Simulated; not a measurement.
## GaMoPd in the AlB2 type: electron–phonon coupling and resistivity

How good a conductor is GaMoPd in the AlB2 type when only phonons scatter, and how much computing does the answer need?

Program: an electronic-structure code. Level of theory: DFT PBE, scalar-relativistic, plane waves, PAW; PAW set soft_1. Results are calculated unless marked as measured.

The structure was built from a prototype and need not be the compound's stable phase.

### 1. The structure

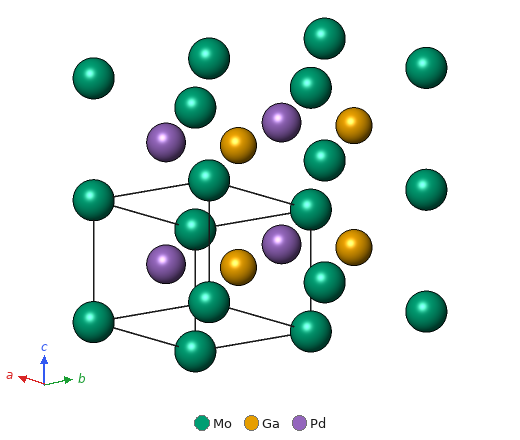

The starting structure, seen from a free direction (molybdenum teal, gallium orange, palladium purple). 1×2×2 cells are drawn. Some periodic images of atoms are drawn too.

### 2. Rough relaxation

The start is far from rest, so a relaxation with loose thresholds does the first part.

File input.yaml:

```yaml
crystal:
  lattice:
    - [3.8012, 0.0, 0.0]
    - [-1.9006, 3.29194, 0.0]
    - [0.0, 0.0, 3.99126]
  atoms:
    - { symbol: Mo, position: [0.0, 0.0, 0.0] }
    - { symbol: Ga, position: [0.33333333, 0.66666667, 0.5] }
    - { symbol: Pd, position: [0.66666667, 0.33333333, 0.5] }
kpoints:
  mp_grid: { grid: [6, 6, 6] }
hamiltonian:
  xc: pbe
  pseudopotentials: { kind: paw, paw: { folder: soft_1 } }
scf:
  occupations: { method: gaussian, width: 0.1 }
output:
  forces: true
  stress: true
  eigenvalues: true
relax:
  adjacent_minimum: "off"
  f_tol: 0.05
  max_steps: 80
  cell: { stress_tol: 0.5 }
```

Command:

```sh
> dft run input.yaml --threads 4 --pin off --max-ram 12288MiB --backend cpu --events-out ev --progress --plain --runs-dir out
```

Numbers of over 12 decimals in the logs are rounded to 6 here.

What it wrote:

```text
The last accepted step is kept in <dir> (removed where the run ends without a failure and the disk answers)
Engine: dft, x86_64-unknown-linux-gnu
Pseudopotentials: kind: paw
Pseudopotential: Mo, paw, valence charge 14, recommended cutoff 420 eV (normal), soft_1/Mo.paw
Pseudopotential: Ga, paw, valence charge 13, recommended cutoff 420 eV (normal), soft_1/Ga.paw
Pseudopotential: Pd, paw, valence charge 18, recommended cutoff 420 eV (normal), soft_1/Pd.paw
Functional definition: PBE
  parameter kappa = 0.804
  parameter beta = 0.066725
  exchange = pbe_x(kappa = kappa, mu = beta*pi^2/3)
  correlation = pbe_c(beta = beta)
Crystal: 3 atoms, lattice volume = 49.944 Å³
Basis set: ecut = 420 eV, 985 PW (Γ), exchange–correlation on 54×54×54 points (8 copies of the dense FFT grid, shifted against one another)
Bands: 27, of which v1, the nominal top of the filled ones, is band 23 counted from 1 (22 counted from 0)
Symmetry: 12 space group operations
Space group: P-6m2 (ITA 187), of the structure as read, at distance tolerance 3.7e-5 Å
k-points: 28 of 216 (time reversal used)
Non-local potential: Mo, projectors of the file, l = 0: 3, l = 1: 2, l = 2: 2, l = 3: 1
Non-local potential: Ga, projectors of the file, l = 0: 2, l = 1: 2, l = 2: 3, l = 3: 1
Non-local potential: Pd, projectors of the file, l = 0: 2, l = 1: 2, l = 2: 2, l = 3: 1
PAW form: soft (Blöchl's): semilocal exchange-correlation on the pseudo side does not see the compensation charge
PAW one-centre angular grid: Mo, 590 points (default); XC on 64 Gauss nodes
PAW one-centre angular grid: Ga, 590 points (default); XC on 64 Gauss nodes
PAW one-centre angular grid: Pd, 590 points (default); XC on 64 Gauss nodes
Initial density: superposition of atomic densities (chi_scale 0.1, normalization cell, long waves kept (reshape's long-wave potential 0.00 eV rms))
Initial wavefunctions: pseudopotential atomic-orbital guess
Functional: x = pbe(κ = 0.804, μ = 0.219515), c = pbe(β = 0.066725)
SCF iter   1: F=—  HF=-15714.309366 eV  |F-HF|=—  |Δ(HF+E_count)|=         —  Δρ=1.81e-1  dr2=2.13e1  ethr=3.10e-3  ⟨swp⟩=4.8  Hψ=2660  notcnv=0
preconditioner: auto → Kerker (q_TF=auto, 2.681 Å⁻¹)  [metal: Δε(μ)=0.022 eV  Ē_g=10.517 eV  σ=0.100 eV  W_gap=0.12  n_scr=20 (ndim 8)  ℏωp=28.3 eV  f_vac=0.000  D(μ)=4.37/eV (n_scr^D=58)]
SCF iter   2: F=—  HF=-15710.829610 eV  |F-HF|=—  |Δ(HF+E_count)|=    3.48e0  Δρ=7.53e-2  dr2=4.00e0  ethr=3.10e-3  ⟨swp⟩=2.4  Hψ=1744  notcnv=0  defer=3
SCF iter   3: F=—  HF=-15709.949303 eV  |F-HF|=—  |Δ(HF+E_count)|=   8.80e-1  Δρ=2.04e-2  dr2=2.73e-1  ethr=3.10e-3  ⟨swp⟩=2.7  Hψ=1417  notcnv=0  defer=4
SCF iter   4: F=—  HF=-15709.893476 eV  |F-HF|=—  |Δ(HF+E_count)|=   5.58e-2  Δρ=8.21e-3  dr2=3.80e-2  ethr=6.07e-4  ⟨swp⟩=2.0  Hψ=1397  notcnv=0  defer=3
SCF iter   5: F=—  HF=-15709.879399 eV  |F-HF|=—  |Δ(HF+E_count)|=   1.41e-2  Δρ=3.03e-3  dr2=5.37e-3  ethr=8.45e-5  ⟨swp⟩=2.0  Hψ=1016  notcnv=0  defer=3
SCF iter   6: F=—  HF=-15709.878531 eV  |F-HF|=—  |Δ(HF+E_count)|=   8.68e-4  Δρ=9.16e-4  dr2=5.01e-4  ethr=1.19e-5  ⟨swp⟩=2.0  Hψ=1119  notcnv=0  defer=3
SCF iter   7: F=—  HF=-15709.878430 eV  |F-HF|=—  |Δ(HF+E_count)|=   1.01e-4  Δρ=1.98e-4  dr2=2.84e-5  ethr=1.11e-6  ⟨swp⟩=2.0  Hψ=988  notcnv=0  defer=3
SCF iter   8: F=—  HF=-15709.878473 eV  |F-HF|=—  |Δ(HF+E_count)|=   4.31e-5  Δρ=5.96e-5  dr2=2.59e-6  ethr=6.31e-8  ⟨swp⟩=2.1  Hψ=1061  notcnv=0  defer=3
SCF iter   9: F=—  HF=-15709.878472 eV  |F-HF|=—  |Δ(HF+E_count)|=   6.69e-7  Δρ=1.88e-5  dr2=1.20e-7  ethr=5.75e-9  ⟨swp⟩=2.1  Hψ=1099  notcnv=0  defer=3
SCF iter  10: F=-15709.878472 eV  HF=-15709.878472 eV  |F-HF|=6.09e-9  |Δ(HF+E_count)|=   3.19e-8  Δρ=7.03e-6  dr2=2.33e-8  ethr=2.22e-10  ⟨swp⟩=4.6  Hψ=2538  notcnv=0
SCF 1 converged in 10 iterations: F = -15709.878472 eV  dr2 = 2.33e-8
  greatest PAW one-centre occupation: 1.000 electrons in one spin orbital (limit 2), on the Pd atom at site 2 (counted from 0), in its partial waves of l = 0
relax step   1: F+E_penalty+E_count = -15709.87847222 eV  Δ(F+E_penalty+E_count) = +0.000e0 eV  max|allowed force component| = 2.591e-16 eV/Å  Δτ_max = 0.0000 Å  P = +10.861 GPa  Ω = 49.944 Å³  (10 SCF iters, dr2 threshold 1.00e-7 eV, accepted)
Crystal: 3 atoms, lattice volume = 50.752 Å³
Basis set: ecut = 420 eV, 1021 PW (Γ), exchange–correlation on 54×54×54 points (8 copies of the dense FFT grid, shifted against one another)
Initial density: handed on by an earlier stage of this run
Initial wavefunctions: those handed on with the density
iter 1 solved again at ethr=3.79e-5 eV; its pass at ethr=3.10e-3 eV (dr2=1.71e-2 eV) is discarded
SCF iter   1: F=—  HF=-15710.520792 eV  |F-HF|=—  |Δ(HF+E_count)|=         —  Δρ=5.89e-3  dr2=1.70e-2  ethr=3.79e-5  ⟨swp⟩=2.0  Hψ=4944  notcnv=0
preconditioner: auto → Kerker (q_TF=auto, 2.674 Å⁻¹)  [metal: Δε(μ)=0.053 eV  Ē_g=9.317 eV  σ=0.100 eV  W_gap=0.28  n_scr=20 (ndim 8)  ℏωp=28.1 eV  f_vac=0.000  D(μ)=3.47/eV (n_scr^D=28)]
SCF iter   2: F=—  HF=-15710.519364 eV  |F-HF|=—  |Δ(HF+E_count)|=   1.43e-3  Δρ=3.55e-3  dr2=6.28e-3  ethr=3.78e-5  ⟨swp⟩=1.8  Hψ=977  notcnv=0
SCF iter   3: F=—  HF=-15710.519090 eV  |F-HF|=—  |Δ(HF+E_count)|=   2.73e-4  Δρ=1.31e-3  dr2=8.40e-4  ethr=1.40e-5  ⟨swp⟩=2.2  Hψ=1155  notcnv=0
SCF iter   4: F=—  HF=-15710.518570 eV  |F-HF|=—  |Δ(HF+E_count)|=   5.20e-4  Δρ=3.93e-4  dr2=8.51e-5  ethr=1.87e-6  ⟨swp⟩=3.4  Hψ=1294  notcnv=0
SCF iter   5: F=—  HF=-15710.518546 eV  |F-HF|=—  |Δ(HF+E_count)|=   2.39e-5  Δρ=9.77e-5  dr2=6.59e-6  ethr=1.89e-7  ⟨swp⟩=2.0  Hψ=1212  notcnv=0
SCF iter   6: F=—  HF=-15710.518545 eV  |F-HF|=—  |Δ(HF+E_count)|=   8.35e-7  Δρ=2.83e-5  dr2=4.97e-7  ethr=1.46e-8  ⟨swp⟩=2.0  Hψ=1194  notcnv=0
SCF iter   7: F=-15710.518545 eV  HF=-15710.518545 eV  |F-HF|=3.33e-8  |Δ(HF+E_count)|=   8.59e-8  Δρ=8.20e-6  dr2=5.53e-8  ethr=6.67e-10  ⟨swp⟩=7.0  Hψ=3868  notcnv=0
SCF 2 converged in 7 iterations: F = -15710.518545 eV  dr2 = 5.53e-8
relax step   2: F+E_penalty+E_count = -15710.51854523 eV  Δ(F+E_penalty+E_count) = -6.401e-1 eV  max|allowed force component| = 4.443e-17 eV/Å  Δτ_max = 0.0000 Å  P = +2.253 GPa  Ω = 50.752 Å³  energy of the carried Pulay correction = -4.229e-4 eV  (7 SCF iters, dr2 threshold 3.00e-7 eV, accepted)
Crystal: 3 atoms, lattice volume = 49.822 Å³
Basis set: ecut = 420 eV, 961 PW (Γ), exchange–correlation on 54×54×54 points (8 copies of the dense FFT grid, shifted against one another)
iter 1 solved again at ethr=9.04e-5 eV; its pass at ethr=3.10e-3 eV (dr2=4.07e-2 eV) is discarded
[...]
[... from here on, the SCF cycles and remarks between the steps are left out ...]
relax step   4: F+E_penalty+E_count = -15711.29113819 eV  Δ(F+E_penalty+E_count) = -3.670e-1 eV  max|allowed force component| = 3.951e-17 eV/Å  Δτ_max = 0.0000 Å  P = +0.278 GPa  Ω = 48.780 Å³  energy of the carried Pulay correction = +3.866e-5 eV  (7 SCF iters, dr2 threshold 3.00e-7 eV, accepted)
relax step   5: F+E_penalty+E_count = -15711.64479224 eV  Δ(F+E_penalty+E_count) = -3.537e-1 eV  max|allowed force component| = 2.251e-16 eV/Å  Δτ_max = 0.0000 Å  P = +0.873 GPa  Ω = 47.504 Å³  energy of the carried Pulay correction = +3.919e-4 eV  (8 SCF iters, dr2 threshold 3.00e-7 eV, accepted)
relax step   6: F+E_penalty+E_count = -15711.97418841 eV  Δ(F+E_penalty+E_count) = -3.294e-1 eV  max|allowed force component| = 8.635e-17 eV/Å  Δτ_max = 0.0000 Å  P = +1.913 GPa  Ω = 46.239 Å³  energy of the carried Pulay correction = +7.528e-4 eV  (7 SCF iters, dr2 threshold 3.00e-7 eV, accepted)
relax step   7: F+E_penalty+E_count = -15712.18251381 eV  Δ(F+E_penalty+E_count) = -2.083e-1 eV  max|allowed force component| = 2.159e-17 eV/Å  Δτ_max = 0.0000 Å  P = +3.581 GPa  Ω = 45.075 Å³  energy of the carried Pulay correction = +1.083e-3 eV  (7 SCF iters, dr2 threshold 3.00e-7 eV, accepted)
relax step   8: F+E_penalty+E_count = -15712.18532092 eV  Δ(F+E_penalty+E_count) = -2.807e-3 eV  max|allowed force component| = 4.934e-17 eV/Å  Δτ_max = 0.0000 Å  P = -5.435 GPa  Ω = 47.020 Å³  energy of the carried Pulay correction = +2.827e-4 eV  (7 SCF iters, dr2 threshold 3.00e-7 eV, accepted)
relax step   9: F+E_penalty+E_count = -15712.20783258 eV  Δ(F+E_penalty+E_count) = -2.251e-2 eV  max|allowed force component| = 2.159e-17 eV/Å  Δτ_max = 0.0000 Å  P = +0.682 GPa  Ω = 45.454 Å³  energy of the carried Pulay correction = +8.750e-4 eV  (7 SCF iters, dr2 threshold 3.00e-7 eV, accepted)
relax step  10: F+E_penalty+E_count = -15712.20980162 eV  Δ(F+E_penalty+E_count) = -1.969e-3 eV  max|allowed force component| = 9.714e-17 eV/Å  Δτ_max = 0.0000 Å  P = -0.035 GPa  Ω = 45.670 Å³  energy of the carried Pulay correction = +8.033e-4 eV  (6 SCF iters, dr2 threshold 3.00e-7 eV, accepted)
relax step  11: F+E_penalty+E_count = -15712.22576609 eV  Δ(F+E_penalty+E_count) = -1.596e-2 eV  max|allowed force component| = 9.021e-17 eV/Å  Δτ_max = 0.0000 Å  P = +0.735 GPa  Ω = 45.670 Å³  stress off target by 1.07e0 GPa  SCF on the basis re-selected at this cell (its energy is not comparable with the rows above)  (6 SCF iters)
relax step  12: F+E_penalty+E_count = -15712.22660895 eV  Δ(F+E_penalty+E_count) = -8.429e-4 eV  max|allowed force component| = 3.392e-17 eV/Å  Δτ_max = 0.0000 Å  P = +0.095 GPa  Ω = 45.812 Å³  energy of the carried Pulay correction = -4.633e-5 eV  (6 SCF iters, dr2 threshold 3.00e-7 eV, accepted)
iter 1 solved again at ethr=6.53e-9 eV; its pass at ethr=3.10e-3 eV (dr2=2.94e-6 eV) is discarded
SCF iter   1: F=—  HF=-15712.226640 eV  |F-HF|=—  |Δ(HF+E_count)|=         —  Δρ=7.52e-6  dr2=5.61e-9  ethr=6.53e-9  ⟨swp⟩=3.5  Hψ=5126  notcnv=0
preconditioner: auto → none  [metal: Δε(μ)=0.038 eV  Ē_g=9.762 eV  σ=0.100 eV  W_gap=0.21  n_scr=8 (ndim 8)  ℏωp=29.5 eV  f_vac=0.000  D(μ)=3.80/eV (n_scr^D=44)]
iter 2 did not close the SCF: its close was put off for the readings that it lacked (scf_convergence_deferred on its scf_iter line)
SCF iter   2: F=-15712.226649 eV  HF=-15712.226649 eV  |F-HF|=9.68e-10  |Δ(HF+E_count)|=   8.58e-6  Δρ=4.00e-6  dr2=2.32e-9  ethr=1.25e-11  ⟨swp⟩=2.0  Hψ=1364  notcnv=0
iter 3 did not close the SCF: its close was put off for the readings that it lacked (scf_convergence_deferred on its scf_iter line)
SCF iter   3: F=-15712.226649 eV  HF=-15712.226649 eV  |F-HF|=5.09e-10  |Δ(HF+E_count)|=   1.46e-9  Δρ=1.08e-6  dr2=2.67e-10  ethr=5.15e-12  ⟨swp⟩=2.0  Hψ=1159  notcnv=0
iter 4 did not close the SCF: its close was put off for the readings that it lacked (scf_convergence_deferred on its scf_iter line)
SCF iter   4: F=-15712.226649 eV  HF=-15712.226649 eV  |F-HF|=1.82e-12  |Δ(HF+E_count)|=  7.28e-11  Δρ=2.30e-7  dr2=1.31e-11  ethr=1.00e-12  ⟨swp⟩=2.2  Hψ=1085  notcnv=0
iter 5 did not close the SCF: its close was put off for the readings that it lacked (scf_convergence_deferred on its scf_iter line)
SCF iter   5: F=-15712.226649 eV  HF=-15712.226649 eV  |F-HF|=1.82e-12  |Δ(HF+E_count)|=  1.82e-12  Δρ=7.10e-8  dr2=1.23e-12  ethr=1.00e-12  ⟨swp⟩=1.0  Hψ=756  notcnv=0
SCF iter   6: F=-15712.226649 eV  HF=-15712.226649 eV  |F-HF|=0.00e0  |Δ(HF+E_count)|=  1.82e-12  Δρ=2.01e-8  dr2=9.78e-14  ethr=1.00e-12  ⟨swp⟩=1.3  Hψ=1639  notcnv=0
SCF 13 converged in 6 iterations: F = -15712.226649 eV  dr2 = 9.78e-14
relax step  13: F+E_penalty+E_count = -15712.22664869 eV  Δ(F+E_penalty+E_count) = -3.974e-5 eV  max|allowed force component| = 3.315e-17 eV/Å  Δτ_max = 0.0000 Å  P = +0.095 GPa  Ω = 45.812 Å³  stress off target by 1.43e-1 GPa  SCF on the basis re-selected at this cell (its energy is not comparable with the rows above)  (6 SCF iters)
basis re-selected at this cell: Δ(F+E_penalty+E_count) = -3.974e-5 eV, ΔP = -0.001 GPa vs the last step (what re-selecting the basis moved, of the pressure what is left beyond the Pulay correction that the steps carried, after the strain that the cell walked since its last selection, with what the two solves' SCF thresholds leave and, on support functions, any second-order correction that the steps lacked; it is no m [...]
SCF converged after 6 iterations
Free energy (F): -15712.226649 eV
Harris-Foulkes:  -15712.226649 eV  (|F-HF|=0.00e0)
Internal energy: -15712.207640 eV  (E = F + TS)
E sigma→0 (E₀):  -15712.217144 eV
Entropy (-TS):   -0.019009 eV (-6.336 meV/atom)
Fermi energy:    18.005340 eV
--- Per-component energies (eV) ---
  E_band       = -215.494984
  E_kinetic    = 980.963523
  E_local      = -3876.868530  (includes V_loc(G=0)·N_el)
  E_nonlocal   = 425.264942
  E_hartree    = 1848.809429
  E_xc         = -378.537430
  E_vxc        = -451.580974  (∫ρ·V_xc dr)
  E_paw        = -9012.795200  (= ΣΔE_a)
  E_vpaw       = -990.892906  (= ΣTr[D̂ρ^β])
  E_aug_tail   = 0.000102  (compensation charges beyond the density's cutoff)
  E_ewald      = -5699.044475
  E_smearing   = -0.019009  (= −TS)
  E_closure    = -0.000000  (closes the sum)
  Σ components = -15712.226649   (vs F -15712.226649, Δ=0.00e0)
--- Forces (eV/Å), atoms counted from 1 ---
  atom   1  Mo    -0.00000000     0.00000000     0.00000000
  atom   2  Ga     0.00000000     0.00000000     0.00000000
  atom   3  Pd     0.00000000    -0.00000000    -0.00000000
  max |Σ_I F_I| component: 6.13e-17 eV/Å
--- Stress (GPa, compression-positive) ---
        0.142589      -0.000000       0.000000
       -0.000000       0.142589       0.000000
       -0.000000       0.000000      -0.001164
  P = ⅓ Tr σ = 0.0947 GPa (0.947 kbar)
--- Band table (eV; the first three rows and the last of 28) ---
  k-point 0: bands = [... 19 lower, 15.5020, 15.6363, 15.6363, 19.4803, 19.4803, 20.4864, 22.7289, 22.7289]
  k-point 1: bands = [... 19 lower, 16.2004, 16.5343, 16.5343, 18.6242, 18.6242, 20.7683, 23.4776, 23.8763]
  k-point 2: bands = [... 19 lower, 17.3497, 17.3497, 17.8709, 18.1073, 18.1073, 20.9611, 21.6903, 23.3459]
  k-point 27: bands = [... 19 lower, 15.6872, 16.9918, 17.3267, 18.0209, 19.7603, 20.4678, 20.5320, 20.5466]
--- Relaxed structure (11 steps of the walk, 11 accepted, 2 SCFs on fresh bases) ---
  F+E_penalty+E_count = -15712.22664869 eV   max|allowed force component| = 3.315e-17 eV/Å   (the final SCF, on the basis selected at the relaxed cell)
  cell:  # Å, volume = 45.8119 Å³
    - [4.367663, 3.1444864971852184e-17, 1.0987277238332206e-17]
    - [-2.183831, 3.782507, -5.493638619166101e-18]
    - [1.1536633679203032e-17, 0, 2.773000]
  atoms:
    - { symbol: Mo, position: [0, 0, 0] }
    - { symbol: Ga, position: [0.333333, 0.666667, 0.5] }
    - { symbol: Pd, position: [0.666667, 0.333333, 0.5] }
```

It took 6.5 s on 4 threads of AMD EPYC 9R45, shared host; peak memory 0.47 GiB; 22 s of CPU time.

Relaxation path:

```csv
step,energy less that of the first step (eV),largest force component (eV/Å),pressure (GPa),volume (Å³)
1,0.0000,0.0000,10.86,49.94
2,-0.6401,0.0000,2.25,50.75
3,-1.0456,0.0000,1.02,49.82
4,-1.4127,0.0000,0.28,48.78
5,-1.7663,0.0000,0.87,47.50
6,-2.0957,0.0000,1.91,46.24
7,-2.3040,0.0000,3.58,45.07
8,-2.3068,0.0000,-5.43,47.02
9,-2.3294,0.0000,0.68,45.45
10,-2.3313,0.0000,-0.03,45.67
11*,-2.3473,0.0000,0.74,45.67
12,-2.3481,0.0000,0.10,45.81
13*,-2.3482,0.0000,0.09,45.81
```

Relaxation steps marked * repeat the geometry before them on a plane-wave basis chosen anew for their cell, so energy and pressure can jump there.

Forces are held to the 12 operations that the run works with; a distortion that breaks them can't arise in this run.

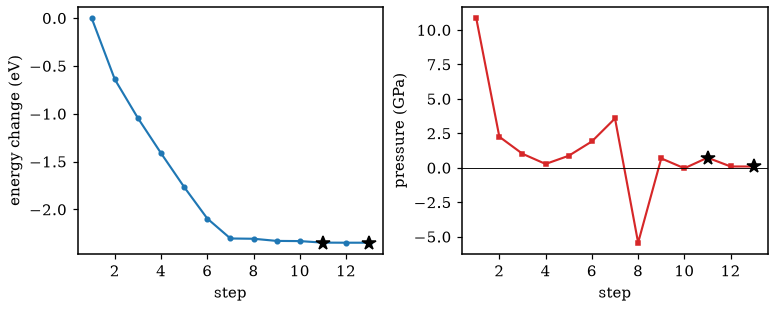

Energy and pressure along the relaxation. Stars mark steps on a basis chosen anew.

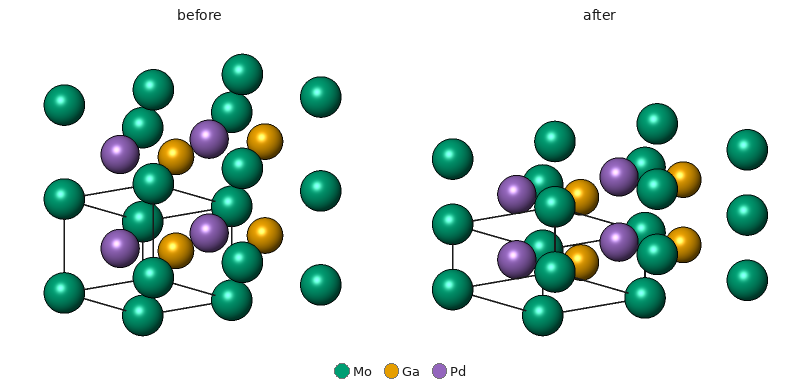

The structure before and after the relaxation, drawn at the same scale.

```csv
cell as run,before,after,change
a (Å),3.801,4.368,+14.9 %
b (Å),3.801,4.368,+14.9 %
c (Å),3.991,2.773,-30.5 %
volume (Å³/atom),16.65,15.27,-8.3 %
```

The relaxed structure:

```xyz
3
Lattice="4.3677 0.0000 0.0000 -2.1838 3.7825 0.0000 0.0000 0.0000 2.7730" Properties=species:S:1:pos:R:3 pbc="T T T"
Mo    0.0000    0.0000    0.0000
Ga    0.0000    2.5217    1.3865
Pd    2.1838    1.2608    1.3865
```

Numbers from this step:

```
pressure          : 0.09467 GPa
volume per atom   : 15.27 Å³/atom
metallic on mesh  : yes
gap on the k-mesh : 0 eV
```

The largest force is now zero by symmetry and the largest stress component 0.14 GPa.

### 3. Relaxation

The structure is brought to rest under this functional.

input.yaml, the sections that differ from step 2:

```yaml
crystal:
  lattice:
    - [4.3676627738, 0.0, 0.0]
    - [-2.1838313869, 3.7825069173, 0.0]
    - [0.0, 0.0, 2.7730004878]
  atoms:
    - { symbol: Mo, position: [0.0, 0.0, 0.0] }
    - { symbol: Ga, position: [0.3333333333, 0.6666666667, 0.5] }
    - { symbol: Pd, position: [0.6666666667, 0.3333333333, 0.5] }
kpoints:
  mp_grid: { grid: [9, 9, 10] }
relax:
  adjacent_minimum: "off"
  f_tol: 0.005
  max_steps: 80
  cell: { stress_tol: 0.05 }
# hamiltonian, scf, output: as in step 2
```

What it wrote:

```text
[the first part of the log is left out]
  E_vxc        = -451.520098  (∫ρ·V_xc dr)
  E_paw        = -9012.948433  (= ΣΔE_a)
  E_vpaw       = -991.172080  (= ΣTr[D̂ρ^β])
  E_aug_tail   = 0.000101  (compensation charges beyond the density's cutoff)
  E_ewald      = -5697.995129
  E_smearing   = -0.021698  (= −TS)
  E_closure    = -0.000000  (closes the sum)
  Σ components = -15712.209735   (vs F -15712.209735, Δ=0.00e0)
[...]
--- Stress (GPa, compression-positive) ---
       -0.043873       0.000000       0.000000
        0.000000      -0.043873       0.000000
        0.000000       0.000000      -0.048283
  P = ⅓ Tr σ = -0.0453 GPa (-0.453 kbar)
--- Band table (eV; the first three rows and the last of 72) ---
[...]
--- Relaxed structure (2 steps of the walk, 2 accepted, 1 SCFs on fresh bases) ---
[...]
cell:  # Å, volume = 45.8372 Å³
    - [4.368406, 0, 0.0]
    - [-2.184203, 3.783150, 0.0]
    - [0.0, 0.0, 2.773583]
  atoms:
    - { symbol: Mo, position: [0, 0, 0.0] }
    - { symbol: Ga, position: [0.333333, 0.666667, 0.5] }
    - { symbol: Pd, position: [0.666667, 0.333333, 0.5] }
```

It took 2.8 s on 4 threads; peak memory 0.53 GiB.

Little changed from the start: no atom moved by 0.005 Å and no cell edge by 0.1 %.

This step gave:

```yaml
pressure: -0.04534 GPa
volume_per_atom: 15.28 Å³/atom
```

The largest force is now zero by symmetry and the largest stress component 0.048 GPa.

[end of part 1 of 3]

[Logs are printed without paths, hosts, clocks, repeated set-up lines and the standing remarks that a program may print on its own settings, such as how far it seeks lower states.]

[Hosts, paths, dates, database ids (printed as entryN), source tags and the programs' standing remarks are cut or masked in the printed files.]
